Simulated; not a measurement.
**C$_{2}$H$_{4}$AlB (SMILES [AlH2][C]1=CB1): density, localisation and related maps**

Input

```
basis:
  gaussian:
    orbitals: def2-TZVPD
crystal:
  periodic: [false, false, false]
  atoms:
    - {symbol: C, position_ang: [-1.232127, 0.048594, -0.181960]}
    - {symbol: C, position_ang: [-1.021808, 1.028731, 0.744363]}
    - {symbol: Al, position_ang: [-2.121087, -1.527276, -0.840074]}
    - {symbol: B, position_ang: [-0.179180, 1.098403, -0.438595]}
    - {symbol: H, position_ang: [-3.394142, -1.356038, -1.772048]}
    - {symbol: H, position_ang: [-1.498098, -2.950309, -0.515393]}
    - {symbol: H, position_ang: [-1.438745, 1.299710, 1.717298]}
    - {symbol: H, position_ang: [0.671196, 1.554941, -1.142355]}
hamiltonian:
  xc: pbe0
output:
  forces: true
  orbitals: {seedname: orbitals}
```

Launched as:

```sh
dft run input.yaml --threads 2 --pin off --max-ram 4350MiB --events-out events.jsonl --progress --plain --runs-dir runs
```

Geometry: PBE0-D3(BJ)/def2-SVP.

Level of theory: isolated molecule in a Gaussian basis; Kohn-Sham density functional theory, functional PBE0.

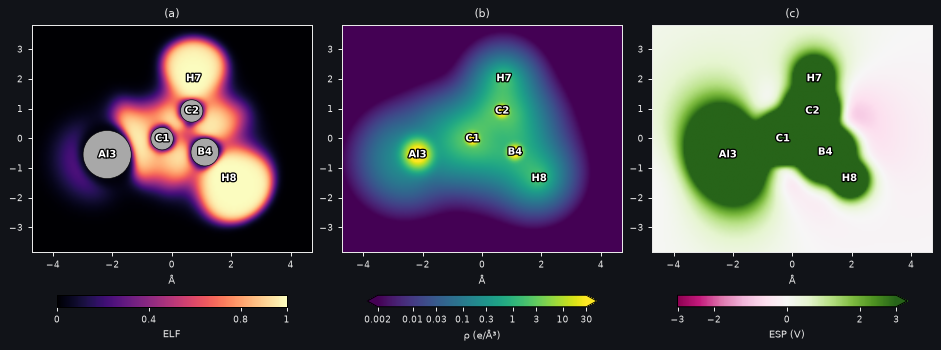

Figure 1. (a) ELF; (b) electron density; (c) electrostatic potential on the plane of atoms Al3, C1 and B4. Grey discs cover the atomic cores in the ELF map.

Question: Read the bonding off the picture.

Answer: Atoms in the plane: C, Al, B and H.
C–C (1.36 Å): the density is about 2.1 e/Å³ at the midpoint; the ELF peaks at about 0.90 between the atoms; localised, covalent bonding.
C–B (1.45 Å): ρ is about 1.5 e/Å³ halfway; the ELF peaks at about 0.85 between the atoms (localised, covalent bonding).
C–Al (1.93 Å): ρ is about 0.73 e/Å³ halfway; the ELF peaks at about 0.95 between the atoms, as expected for a shared but strongly polarised pair.
C–H (1.09 Å): the density is about 2 e/Å³ at the midpoint; the ELF climbs to about 1 towards the hydrogen, as it does in any bond to H: an ordinary covalent bond to hydrogen.
C–B (1.51 Å): ρ is about 1.4 e/Å³ halfway; the ELF peaks at about 0.80 between the atoms: localised, covalent bonding.
In this plane, outside the dense part of the molecule, the potential is most negative (−0.9 V) near C2.

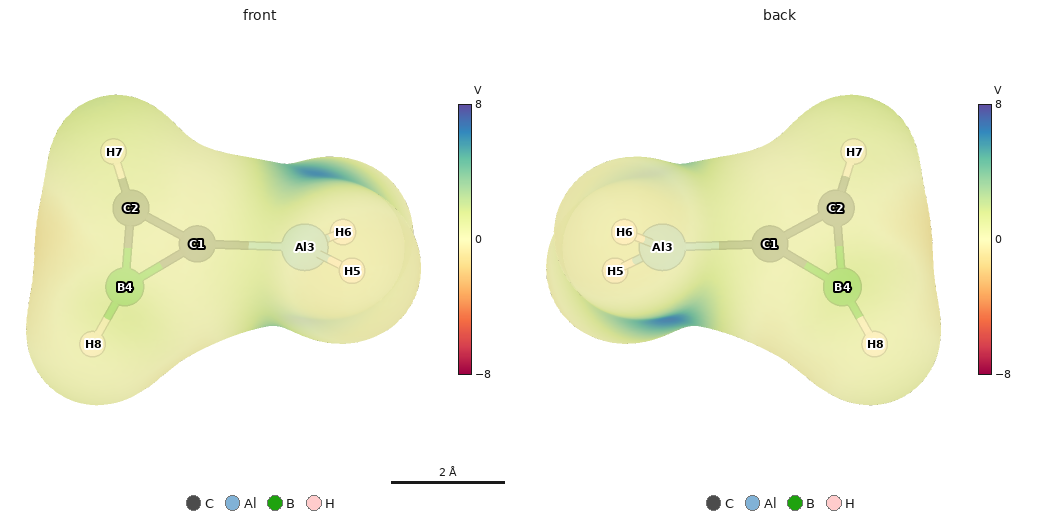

Figure 2. The electrostatic potential painted on the density surface at 0.004 e/bohr³, seen from the front and from behind; the colour scale runs from red (negative) to blue (positive).

Question: Describe the electrostatic potential map.

Answer: The most negative region (about −0.8 V) lies over C2, the most positive (about +6.1 V) over Al3.

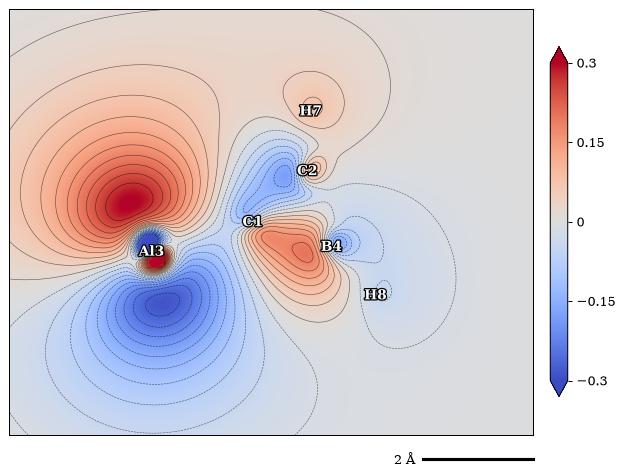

Figure 3. The LUMO on the plane of atoms Al3, C1 and B4 (values in Å⁻³ᐟ²; the overall sign is arbitrary).

Question: Describe this orbital and give its energy.

Answer: It lies mainly on Al3 (about 75 %). Its energy is −1.49 eV.

Run time: the run behind this (8 atoms in its input) took 11 s on 2 threads of AMD EPYC (Zen 3). The host was shared, so the time is rough. The program was a development build.
